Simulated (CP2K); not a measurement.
# CH2GeO2 (SMILES O=[C]1[O][GeH2]1) at PM3

Aim: the vertical ionisation energy of CH2GeO2 at PM3, from 2 runs. 

Program for the calculation: CP2K 2026.2.

## Step 1: The molecule

CH2GeO2 has 6 atoms, charge 0, and is taken as a singlet. SMILES: `O=[C]1[O][GeH2]1`. Geometry: a rough force-field guess.

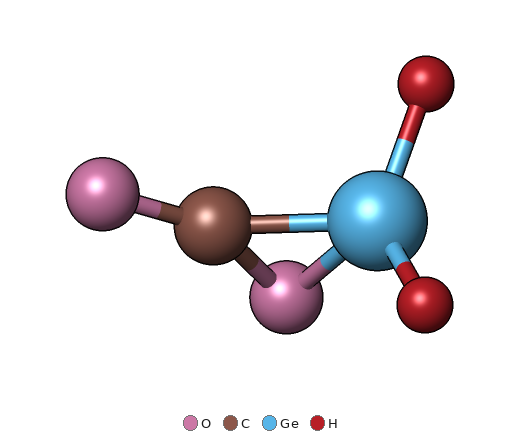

The structure, seen from a chosen angle (oxygen pink, carbon brown, germanium blue, hydrogen red).

## Step 2: Energy and gradient at PM3

qs.inp reads:

```
&GLOBAL
    PROJECT qs
    RUN_TYPE ENERGY_FORCE
    PRINT_LEVEL MEDIUM
&END GLOBAL
&FORCE_EVAL
    METHOD QS
    &DFT
        CHARGE 0
        MULTIPLICITY 1
        ! Quickstep
        &QS
            METHOD PM3
            EPS_DEFAULT 1.0E-10
            &SE
                &COULOMB
                    CUTOFF [angstrom] 50
                    RC_RANGE [angstrom] 0
                &END COULOMB
                &EXCHANGE
                    CUTOFF [angstrom] 50
                    RC_RANGE [angstrom] 0
                &END EXCHANGE
            &END SE
        &END QS
        &POISSON
            PERIODIC NONE
            POISSON_SOLVER ANALYTIC
        &END POISSON
        ! SCF settings
        &SCF
            SCF_GUESS ATOMIC
            EPS_SCF 1.0E-06
            MAX_SCF 100
            ADDED_MOS 8
            &DIAGONALIZATION
                ALGORITHM STANDARD
            &END DIAGONALIZATION
            &MIXING
                METHOD DIRECT_P_MIXING
                ALPHA 0.4
            &END MIXING
        &END SCF
        &PRINT
            &MOMENTS
                PERIODIC F
                REFERENCE COM
                MAX_MOMENT 1
            &END MOMENTS
            &MO ON
                ENERGIES T
                OCCUPATION_NUMBERS T
                NDIGITS 6
                &EACH
                    QS_SCF 0
                &END EACH
                ADD_LAST NUMERIC
            &END MO
            &HIRSHFELD OFF
            &END HIRSHFELD
        &END PRINT
    &END DFT
    &SUBSYS
        &CELL
            ABC [angstrom] 14.7 14.5 14.6
            PERIODIC NONE
        &END CELL
        &COORD
            UNIT bohr
            O      2.9423036    -2.2272312     1.9137256
            C      0.9187848    -1.4641598     0.6742543
            O     -1.5363473    -2.1871690    -0.7398278
            Ge    -0.7205526     1.0703409    -0.6083028
            H      0.5948858     2.1429494    -2.9258630
            H     -2.1197058     2.5441383     1.5987083
        &END COORD
        &TOPOLOGY
            &CENTER_COORDINATES
            &END CENTER_COORDINATES
        &END TOPOLOGY
    &END SUBSYS
    ! extra output
    &PRINT
        &FORCES ON
        &END FORCES
    &END PRINT
&END FORCE_EVAL
```

Command:

```console
$ OMP_NUM_THREADS=1 cp2k.psmp -i qs.inp -o qs.out
```

What it wrote, cut to the lines that bear on the results:

```text
CP2K| version string:                                       CP2K version 2026.2
[...]
 GLOBAL| Method name                                                        CP2K
[...]
 GLOBAL| Run type                                                   ENERGY_FORCE
[...]
 *** WARNING in qs_environment.F:2210 :: More added MOs requested than     ***
 *** available. The full set of unoccupied MOs will be used. Use           ***
 *** 'ADDED_MOS -1' to always use all available MOs and to get rid of this ***
[...]
                             - Atoms:                                          6
[...]
                             - Spherical basis functions:                     18
[...]
 Number of electrons:                                                         22
[...]
     1 P_Mix/Diag. 0.40E+00    0.0     0.62733738       -25.8021312883 -2.58E+01
[...]
    23 DIIS/Diag.  0.19E-06    0.0     0.00000084       -30.1356274494 -2.79E-12
  *** SCF run converged in    23 steps ***
  Core-core repulsion energy [eV]:                           1109.24598434838185
  Core Hamiltonian energy [eV]:                             -1320.31708787102025
  Two-electron integral energy [eV]:                        -1217.92204552484918
  Electronic energy [eV]:                                   -1929.27811063344484
  Total energy [eV]:                                         -820.03212628506299
  Atomic reference energy [eV]:                               821.05230852794193
  Heat of formation [kcal/mol]:                                23.52596327312333
[...]
 SE_DIPOLE| Moment [Debye]          0.84926538      -2.50048733       0.68417809
 SE_DIPOLE| Derivative [a.u.]       0.00000000       0.00000000       0.00000000
 ENERGY| Total FORCE_EVAL ( QS ) energy [hartree]            -30.135627449446801
 FORCES| Atomic forces [hartree/bohr]
 FORCES|   Atom     x               y               z               |f|
 FORCES|      1 -1.68173336E-01  3.10211260E-02 -9.90075490E-02   1.97603330E-01
 FORCES|      2  1.23555854E-01 -9.32352229E-02  7.76781031E-02   1.73184132E-01
 FORCES|      3  7.16102568E-02 -4.43952508E-02  4.78636786E-02   9.69014908E-02
 FORCES|      4 -2.48948072E-02  1.04837786E-01 -7.88703039E-03   1.08041279E-01
 FORCES|      5 -9.83816033E-03  5.33208608E-03  4.81127994E-03   1.21806796E-02
 FORCES|      6  7.74019273E-03 -3.56052419E-03 -2.34584822E-02   2.49577304E-02
 FORCES| Sum    -7.49400542E-16  0.00000000E+00  1.11022302E-16
 FORCES| Total atomic force                                       7.57579780E-16
[...]
```

Wall time 0.89 s (1 thread of Intel Xeon 6975P-C (Granite Rapids), shared host); peak memory 0.18 GiB.

## Step 3: The doublet cation at the same level

molecule.inp reads:

```
&FORCE_EVAL
  METHOD Quickstep
  &DFT
    CHARGE 1
    MULTIPLICITY 2
    LSD T
    &QS
      METHOD PM3
      EPS_DEFAULT 1.0E-10
      &SE
        &COULOMB
          CUTOFF [angstrom] 50
          RC_RANGE [angstrom] 0
        &END COULOMB
        &EXCHANGE
          CUTOFF [angstrom] 50
          RC_RANGE [angstrom] 0
        &END EXCHANGE
      &END SE
    &END QS
    &POISSON
      PERIODIC NONE
      POISSON_SOLVER ANALYTIC
    &END POISSON
    &SCF
      SCF_GUESS ATOMIC
      EPS_SCF 1.0E-06
      MAX_SCF 80
      ADDED_MOS 2
      &DIAGONALIZATION
        ALGORITHM STANDARD
      &END DIAGONALIZATION
      &MIXING
        METHOD DIRECT_P_MIXING
        ALPHA 0.4
      &END MIXING
    &END SCF
    &PRINT
      &MOMENTS
        PERIODIC F
        REFERENCE COM
        MAX_MOMENT 1
      &END MOMENTS
      &MO ON
        ENERGIES T
        OCCUPATION_NUMBERS T
        NDIGITS 6
        &EACH
          QS_SCF 0
        &END EACH
        ADD_LAST NUMERIC
      &END MO
      &HIRSHFELD OFF
      &END HIRSHFELD
    &END PRINT
  &END DFT
  &SUBSYS
    &CELL
      ABC 14.7 14.5 14.6
      PERIODIC NONE
    &END CELL
    &COORD
      UNIT bohr
      O      2.9423036    -2.2272312     1.9137256
      C      0.9187848    -1.4641598     0.6742543
      O     -1.5363473    -2.1871690    -0.7398278
      Ge    -0.7205526     1.0703409    -0.6083028
      H      0.5948858     2.1429494    -2.9258630
      H     -2.1197058     2.5441383     1.5987083
    &END COORD
    &TOPOLOGY
      &CENTER_COORDINATES
      &END CENTER_COORDINATES
    &END TOPOLOGY
  &END SUBSYS
  &PRINT
    &FORCES ON
    &END FORCES
  &END PRINT
&END FORCE_EVAL

&GLOBAL
  PROJECT molecule
  RUN_TYPE ENERGY_FORCE
  PRINT_LEVEL MEDIUM
&END GLOBAL
```

Command:

```console
$ OMP_NUM_THREADS=1 cp2k.psmp molecule.inp > molecule.out
```

What it wrote, cut to the lines that bear on the results:

```text
CP2K| version string:                                       CP2K version 2026.2
[...]
 GLOBAL| Method name                                                        CP2K
[...]
 GLOBAL| Run type                                                   ENERGY_FORCE
[...]
                             - Atoms:                                          6
[...]
                             - Spherical basis functions:                     18
[...]
 Number of electrons:                                                         11
[...]
     1 P_Mix/Diag. 0.40E+00    0.0     0.38450199       -25.2983273378 -2.53E+01
[...]
    45 DIIS/Diag.  0.18E-06    0.0     0.00000082       -29.7912998484 -1.85E-12
  *** SCF run converged in    45 steps ***
  Core-core repulsion energy [eV]:                           1109.24598434838185
  Core Hamiltonian energy [eV]:                             -1275.83041556533362
  Two-electron integral energy [eV]:                        -1288.15612908978801
  Electronic energy [eV]:                                   -1919.90848011022740
  Total energy [eV]:                                         -810.66249576184566
  Atomic reference energy [eV]:                               821.05230852794193
  Heat of formation [kcal/mol]:                               239.59479324008947
[...]
 SE_DIPOLE| Moment [Debye]         -0.74889889      -1.75320744      -0.37742848
 SE_DIPOLE| Derivative [a.u.]       0.00000000       0.00000000       0.00000000
 ENERGY| Total FORCE_EVAL ( QS ) energy [hartree]            -29.791299848447743
 FORCES| Atomic forces [hartree/bohr]
 FORCES|   Atom     x               y               z               |f|
 FORCES|      1 -1.77974047E-01  4.52061669E-02 -1.06079381E-01   2.12064127E-01
 FORCES|      2  1.43644150E-01 -1.26448966E-01  9.30713321E-02   2.12803326E-01
 FORCES|      3  7.15956639E-02 -2.82868699E-02  4.61960145E-02   8.97783819E-02
 FORCES|      4 -3.73749748E-02  1.06582126E-01 -1.56322917E-02   1.14021958E-01
 FORCES|      5 -6.35483210E-03  5.54759119E-03  1.49378621E-03   8.56685801E-03
 FORCES|      6  6.46404077E-03 -2.60004822E-03 -1.90494602E-02   2.02836389E-02
 FORCES| Sum     3.46944695E-16  1.66533454E-16 -2.49800181E-16
 FORCES| Total atomic force                                       4.58807305E-16
[...]
```

Wall time 0.96 s (1 thread of Intel Xeon 6975P-C (Granite Rapids), shared host); peak memory 0.18 GiB.

## Step 4: What came out

At PM3:

| quantity | value |
| --- | --- |
| singlet CH2GeO2: total energy | -30.13563 Eh |
| singlet CH2GeO2: dipole moment | 2.73 D |
| singlet CH2GeO2: HOMO energy | -9.99 eV |
| singlet CH2GeO2: LUMO energy | -1.96 eV |
| singlet CH2GeO2: HOMO–LUMO gap | 8.04 eV |
| singlet CH2GeO2: heat of formation | 23.5 kcal/mol |
| singlet CH2GeO2: largest force on an atom | 10.161 eV/Å |
| doublet cation: total energy | -29.79130 Eh |
| doublet cation: HOMO energy (highest over α and β) | -16.87 eV |
| doublet cation: LUMO energy (lowest over α and β) | -8.76 eV |
| doublet cation: heat of formation | 239.6 kcal/mol |
| doublet cation: largest force on an atom | 10.943 eV/Å |
| vertical ionisation energy (to the doublet cation) | 9.370 eV |

What this shows: The vertical ionisation energy comes to 9.37 eV (216 kcal/mol). The largest force (singlet CH2GeO2) is 10.16 eV/Å: the shape isn't a stationary point for this species at this level. Mulliken charges (singlet CH2GeO2) run from -0.34 on O3 to +0.48 on Ge4.
